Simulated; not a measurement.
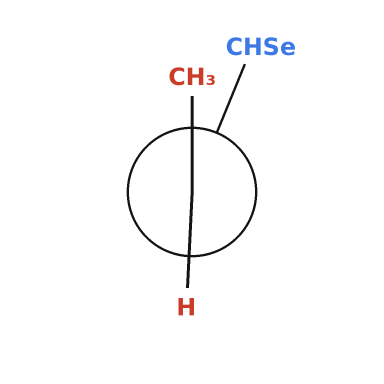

A Newman projection along the B–O bond, boron in front; angles are drawn as computed, but eclipsed bonds slightly apart. The geometry was computed by an optimisation with PBE-D4/def2-SVP. No frequency run is at hand to confirm it as a minimum.

Which molecule is it?

C2H5BOSe, CBOC=[Se]

What is the torsion angle from the front CH3 to the back CHSe? The sign is positive where the front bond must turn clockwise to cover the back bond.

23°, synperiplanar.

Cost: the run behind this (10 atoms in its input) took 33 s of wall time on 4 threads of Intel Xeon Platinum 8175M. The host was shared, and the program was a development build.
